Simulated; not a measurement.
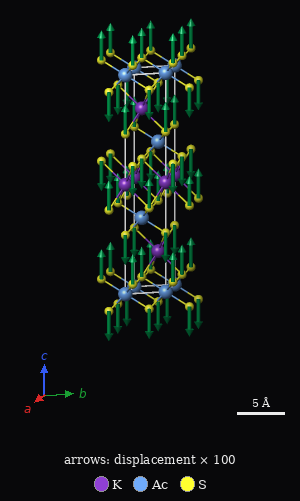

A relaxation of crystalline KAcS$_{2}$ (built on the NaFeO2 type) (coarse preliminary run). The starting structure is drawn; green arrows show the displacements (the part carried along by the change of the cell is left out), magnified 100 times.

Style: ball-and-stick. Shown: the conventional cell (3 times the calculation's cell), slightly off an axis. Lengths and directions refer to the drawn axes.

Case: volume 35.242 Å^3/atom.

Theory: DFT PBEsol, scalar-relativistic, plane waves, PAW. Set-up: plane-wave cutoff 600 eV; k-point mesh 6 × 6 × 6; occupations gaussian; smearing width 0.05 eV; no spin polarisation; cell relaxed at fixed volume; force threshold 0.01 eV/Å; at most 40 steps.

Q: What did the optimiser do to the structure, and how much energy did it gain?

A: The energy falls by 1.5 meV per atom in 2 accepted moves (3 points after the start). Largest force component: 0.16 eV/Å at the start, 0.00014 eV/Å at the end. Pressure: −3.36 GPa at the start and −3.79 GPa at the end. At 1 point the geometry stayed and the basis and grid were re-selected for the new cell (energy shift of less than 0.05 meV per atom at most each time). The largest moves relative to the cell, 0.033 Å, are those of S atoms. K and Ac stay in place. The drawn cell changes at constant volume: a = b 4.528 → 4.541 Å (+0.3 %), c 23.821 → 23.683 Å (−0.6 %). Near-neighbour distances that change, for instance: K–S 3.576 → 3.550 Å, Ac–S 3.029 → 3.047 Å. The space group stays R-3m (No. 166).

Cost: the PBEsol fixed-volume relaxation behind this (4 atoms in its input) took 86 s on 4 threads (processor not recorded). The program was a development build.
